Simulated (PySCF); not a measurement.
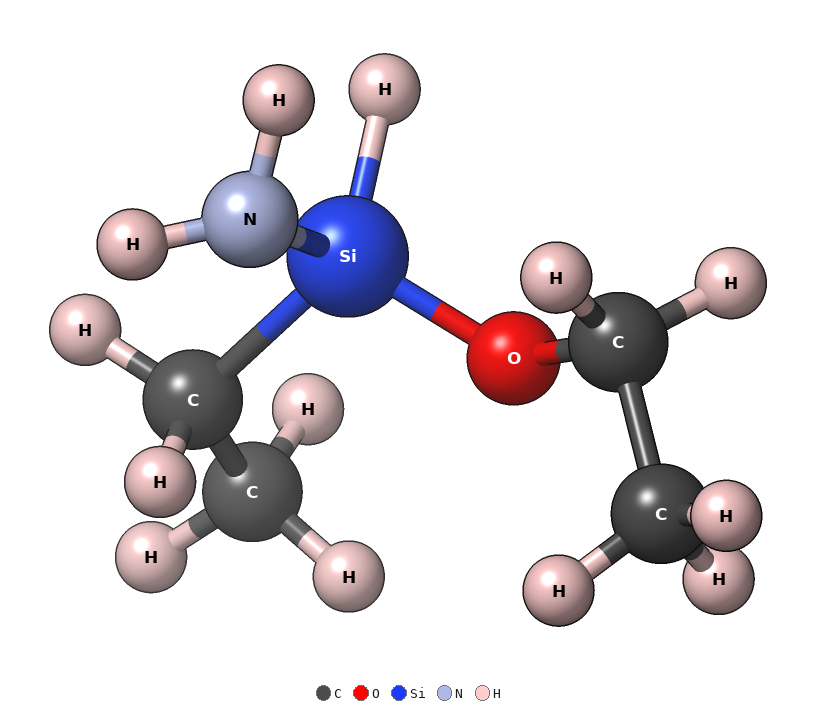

Geometry: a frame of a GFN2-xTB molecular-dynamics simulation, not a minimum.

What does the picture show?

It has 20 atoms: 4 carbon, 13 hydrogen, 1 nitrogen, 1 oxygen and 1 silicon (C4H13NOSi). SMILES: `CCO[Si@H](N)CC`. It has no ring. Among its groups: Si–H bond, Si–O bond, Si–N bond. Coordination: 4 C tetrahedral; 1 O bent; 1 Si tetrahedral; 1 N trigonal pyramidal.

The PBE0/pcSseg-1 NMR shielding run behind this (20 atoms in its input) took 92 s of wall time on one thread (processor not recorded).
